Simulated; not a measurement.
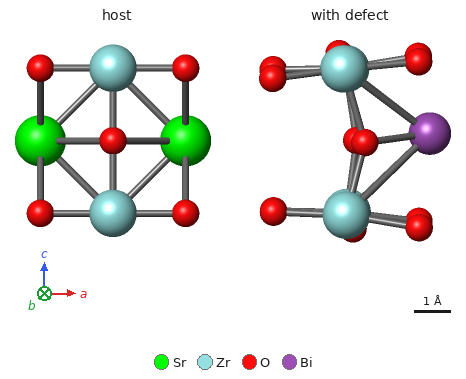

Left: perfect SrZrO3. Right: the same region with a pair of point defects, after relaxing the atoms in a supercell of 40 sites. Style: ball-and-stick. Shown: the atoms within 4.6 Å of one point, along the b axis.

Computed with DFT, PBEsol, PAW, plane waves. Settings: plane-wave cutoff 420 eV; k-point mesh 1 × 1 × 1; mesh shifted by (0.25, 0.25, 0.25); collinear spin. Fermi-Dirac smearing of 0.01 eV. The axes drawn are those of the host's conventional cell.

Q: Which defect is it?

A: A strontium atom is replaced by bismuth and a strontium atom is taken out (a vacancy), the two sites 4.1 Å apart.

The charge state of the cell is 0.

Q: What does the relaxation do around it?

A: In the host the Sr atom has 12 O at 2.92 Å; the Bi atom ends with 5 O at 2.23 to 2.49 Å. Around the empty Sr site the host had 12 O at 2.92 Å; after relaxation the nearest atoms are 9 O at 2.76 to 3.19 Å. Of the host's atoms, an oxygen atom moves furthest from its site, by 0.61 Å. The Bi atom itself moves about 0.56 Å from where it was put, the exact value depending on how a shift of the host is counted. The cell's net moment is 1.00 μB.

Limits of the set-up: the periodic images lie only 8.3 Å apart, so the values are limited by the cell's size.

A run of the PBEsol relaxation behind this (39 atoms in its input) took 2.4 min of wall time on 8 threads of Intel Xeon 6975P-C. Command: `dft run in.yaml --threads 8 --pin off --max-ram 13300MiB --runs-dir r --events-out ev --progress --plain`. The machine was shared, so the time is rough. The program was a development build.
